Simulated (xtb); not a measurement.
# C2H6BrOSi (SMILES CO[SiH]CBr) at GFN2-xTB

Aim: the energy change on altering one bond length of C2H6BrOSi at GFN2-xTB, from 2 runs. 

The results are computed with xtb 6.7.1.

17 further runs of the same task are left out: 17 set aside as unsound or not needed.

## 1. The molecule

C2H6BrOSi has 11 atoms, charge 0, and is taken as a doublet. SMILES: `CO[SiH]CBr`. Geometry: relaxed at GFN2-xTB. This is one conformer, not always the lowest.

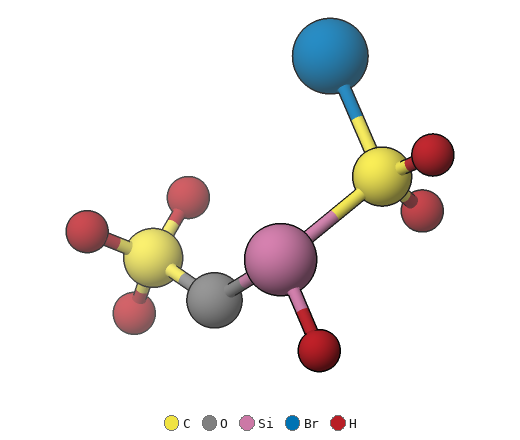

Viewed from a chosen angle; carbon yellow, oxygen grey, silicon pink, bromine blue, hydrogen red.

## 2. Energy and forces at GFN2-xTB

Contents of .CHRG:

```
0
```

Contents of .UHF:

```
1
```

Contents of coord:

```
$coord angs
    -0.7467800     1.1265300     1.3074800  C
    -0.4387200    -0.2239200     1.1363400  O
     0.7273900    -1.0378300     0.3553500  Si
     0.6275000    -0.7440500    -1.5457500  C
     1.0628300     1.1086100    -2.0159800  Br
    -0.7669300     1.6567300     0.3536700  H
    -0.0136800     1.6044400     1.9620700  H
    -1.7332500     1.1862800     1.7714600  H
     0.3457300    -2.3965400     0.7026600  H
    -0.3830300    -0.9142900    -1.9198100  H
     1.3189500    -1.3659600    -2.1074800  H
$end
```

Launch:

```sh
xtb --gfn 2 --grad --json --parallel 1 -- coord > coord.out
```

Output, shortened:

```text
* xtb version 6.7.1
[...]
          :  # basis functions                  38          :
[...]
          :  # electrons                        31          :
[...]
          :  Hamiltonian                  GFN2-xTB          :
[...]
          :  net charge                          0          :
          :  unpaired electrons                  1          :
[...]
   *** convergence criteria satisfied after 15 iterations ***
[...]
         ::                     SUMMARY                     ::
         :::::::::::::::::::::::::::::::::::::::::::::::::::::
         :: total energy             -17.188865225680 Eh    ::
         :: gradient norm              0.000891631994 Eh/a0 ::
         :: HOMO-LUMO gap              2.405003332592 eV    ::
         ::.................................................::
         :: SCC energy               -17.318956375087 Eh    ::
         :: -> isotropic ES            0.031035933231 Eh    ::
         :: -> anisotropic ES          0.000174602897 Eh    ::
         :: -> anisotropic XC          0.000617783123 Eh    ::
         :: -> dispersion             -0.007669780670 Eh    ::
         :: repulsion energy           0.130091149406 Eh    ::
         :: add. restraining           0.000000000000 Eh    ::
         :: total charge              -0.000000000000 e     ::
         :::::::::::::::::::::::::::::::::::::::::::::::::::::
[...]
        16        1.0000           -0.3030928              -8.2476 (HOMO)
        17                         -0.2147105              -5.8426 (LUMO)
[...]
     #   Z          covCN         q      C6AA      α(0)
     1   6 C        3.658     0.043    20.133     6.440
     2   8 O        1.621    -0.346    19.853     6.014
     3  14 Si       2.702     0.436   177.780    29.283
     4   6 C        3.633    -0.072    22.291     6.796
     5  35 Br       1.024    -0.219   191.148    22.292
     6   1 H        0.924     0.047     2.353     2.399
     7   1 H        0.924     0.041     2.429     2.437
     8   1 H        0.924     0.052     2.301     2.372
     9   1 H        0.921    -0.054     4.202     3.206
    10   1 H        0.926     0.037     2.483     2.464
    11   1 H        0.926     0.035     2.515     2.480
[...]
     #   Z sym  total        # sym  WBO       # sym  WBO       # sym  WBO
 ---------------------------------------------------------------------------
     1   6 C    3.941 --     2 O    0.987     6 H    0.981     7 H    0.980
                             8 H    0.978
     2   8 O    2.313 --     3 Si   1.215     1 C    0.987
     3  14 Si   2.978 --     2 O    1.215     9 H    0.872     4 C    0.836
     4   6 C    3.906 --    11 H    0.993     5 Br   0.987    10 H    0.982
                             3 Si   0.836
     5  35 Br   1.034 --     4 C    0.987
     6   1 H    0.998 --     1 C    0.981
     7   1 H    0.998 --     1 C    0.980
     8   1 H    0.997 --     1 C    0.978
     9   1 H    0.994 --     3 Si   0.872
    10   1 H    0.999 --     4 C    0.982
    11   1 H    0.999 --     4 C    0.993
[...]
molecular dipole:
                 x           y           z       tot (Debye)
 q only:        0.086      -0.494       0.710
   full:       -0.422      -0.914       0.472       2.826
molecular quadrupole (traceless):
[...]
          | TOTAL ENERGY              -17.188865225680 Eh   |
          | GRADIENT NORM               0.000891631994 Eh/α |
          | HOMO-LUMO GAP               2.405003332592 eV   |
           -------------------------------------------------
[...]
```

Standard error:

```text
normal termination of xtb
```

Run time: 0.068 s. Hardware: 1 thread of Intel Xeon Platinum 8488C (Sapphire Rapids), shared host.

## 3. The distorted shape at the same level

Contents of xtb.inp:

```
$chrg 0
$spin 1
$end
```

Contents of mol.xyz:

```xyz
11
C2H6BrOSi
C     -0.73180     1.08246     1.59265
O     -0.42374    -0.26799     1.42151
Si     0.74237    -1.08190     0.64052
C      0.62750    -0.74405    -1.54575
Br     1.06283     1.10861    -2.01598
H     -0.75195     1.61266     0.63884
H      0.00130     1.56037     2.24724
H     -1.71827     1.14221     2.05663
H      0.36071    -2.44061     0.98783
H     -0.38303    -0.91429    -1.91981
H      1.31895    -1.36596    -2.10748
```

Launch:

```sh
xtb mol.xyz -I xtb.inp --json --grad --gfn 2 > run.log 2> xtb.err
```

Output, shortened:

```text
* xtb version 6.7.1
[...]
          :  # basis functions                  38          :
[...]
          :  # electrons                        31          :
[...]
          :  Hamiltonian                  GFN2-xTB          :
[...]
          :  net charge                          0          :
          :  unpaired electrons                  1          :
[...]
   *** convergence criteria satisfied after 15 iterations ***
[...]
         ::                     SUMMARY                     ::
         :::::::::::::::::::::::::::::::::::::::::::::::::::::
         :: total energy             -17.174287793470 Eh    ::
         :: gradient norm              0.047393995217 Eh/a0 ::
         :: HOMO-LUMO gap              2.572972469452 eV    ::
         ::.................................................::
         :: SCC energy               -17.295659335710 Eh    ::
         :: -> isotropic ES            0.030675462296 Eh    ::
         :: -> anisotropic ES         -0.000992631350 Eh    ::
         :: -> anisotropic XC          0.001112032151 Eh    ::
         :: -> dispersion             -0.007421001871 Eh    ::
         :: repulsion energy           0.121371542240 Eh    ::
         :: add. restraining           0.000000000000 Eh    ::
         :: total charge               0.000000000000 e     ::
         :::::::::::::::::::::::::::::::::::::::::::::::::::::
[...]
        16        1.0000           -0.3081297              -8.3846 (HOMO)
        17                         -0.2135747              -5.8117 (LUMO)
[...]
molecular dipole:
                 x           y           z       tot (Debye)
 q only:        0.064      -0.581       0.971
   full:       -0.466      -1.051       0.900       3.711
molecular quadrupole (traceless):
[...]
          | TOTAL ENERGY              -17.174287793470 Eh   |
          | GRADIENT NORM               0.047393995217 Eh/α |
          | HOMO-LUMO GAP               2.572972469452 eV   |
           -------------------------------------------------
[...]
```

Standard error:

```text
normal termination of xtb
```

Wall time 0.072 s (1 thread of Intel Xeon Platinum 8488C (Sapphire Rapids), shared host).

## 4. Summary of results

Level: GFN2-xTB.

```
                                                          quantity          value
                                         first shape: total energy   -17.18887 Eh
                                        first shape: dipole moment         2.83 D
                          first shape: HOMO energy (partly filled)       -8.25 eV
                                          first shape: LUMO energy       -5.84 eV
                                    first shape: dispersion energy  -20.14 kJ/mol
                             first shape: largest force on an atom     0.024 eV/Å
                       first shape: mean polarisability (D4 model)     86.2 bohr³
                                     distorted shape: total energy   -17.17429 Eh
                                    distorted shape: dipole moment         3.71 D
                      distorted shape: HOMO energy (partly filled)       -8.38 eV
                                      distorted shape: LUMO energy       -5.81 eV
                                distorted shape: dispersion energy  -19.48 kJ/mol
                         distorted shape: largest force on an atom     1.911 eV/Å
                   distorted shape: mean polarisability (D4 model)     86.7 bohr³
energy change with the Si3–C4 bond stretched from 1.926 to 2.215 Å       0.397 eV
```

What this shows: With the Si3–C4 bond stretched from 1.926 to 2.215 Å the energy rises by 0.40 eV (38.3 kJ/mol). Mulliken charges (distorted shape) run from -0.34 on O2 to +0.44 on Si3.
